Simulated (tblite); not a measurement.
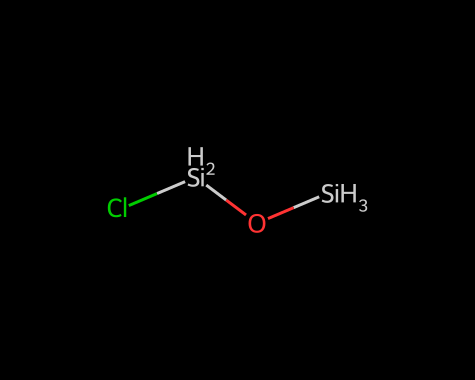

Figure made from data computed with tblite.

Skeletal drawing of a molecule.

Write the SMILES.

[SiH3]O[SiH2]Cl

Give the formula, hydrogens included.

ClH5OSi2.
